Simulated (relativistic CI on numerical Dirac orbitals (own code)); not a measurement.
```
atom Zr  Z=40  charge=4  electrons=36
nucleus A=90  rms_radius_fm=4.2694
hamiltonian dirac-coulomb  breit=on  qed=on  c_scale=1
orbitals kli  potential=per-configuration
slater_scale 0.8
correlation none
mixing on
configurations
  [Ar] 3d10 4s2 4p6
  [He] 2s2 2p5 3s2 3p6 3d10 4s2 4p6 4d
end
absorption L2,3 T=300 lorentz=1.6 gauss=0.5
crystal_field D4h 10Dq=22700 Ds=1070 Dt=-190
```

Multiplet model: relativistic Dirac–Coulomb–Breit theory, one configuration a step, Slater integrals scaled by 0.8, 300 K, Voigt broadening (Lorentzian 1.6 eV, Gaussian 0.5 eV full widths), computed with a radial Dirac CI code.

The L₂,₃ X-ray absorption spectrum that results, with the strongest transitions as sticks:

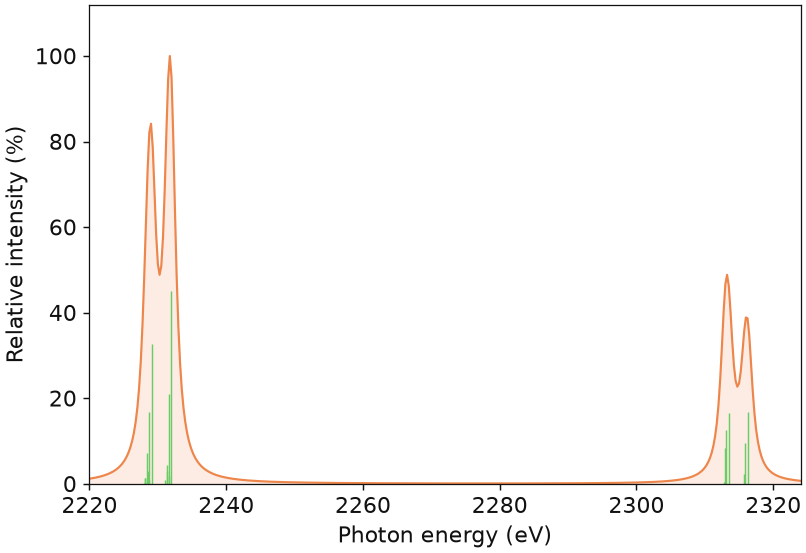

The main maxima lie at 2228.9 eV (84), 2231.8 eV (100), 2313.2 eV (49) and 2316.1 eV (39), heights in % of the largest; the centroid is at 2257.5 eV. The lower edge holds 0.68 of the intensity (branching ratio, edges parted at 2272 eV), and the core spin-orbit splitting of the orbitals is 87.6 eV. The ground state has S = 0.00.

Caveat: free-ion energies, so absolute edge positions are off by a few eV from solids.
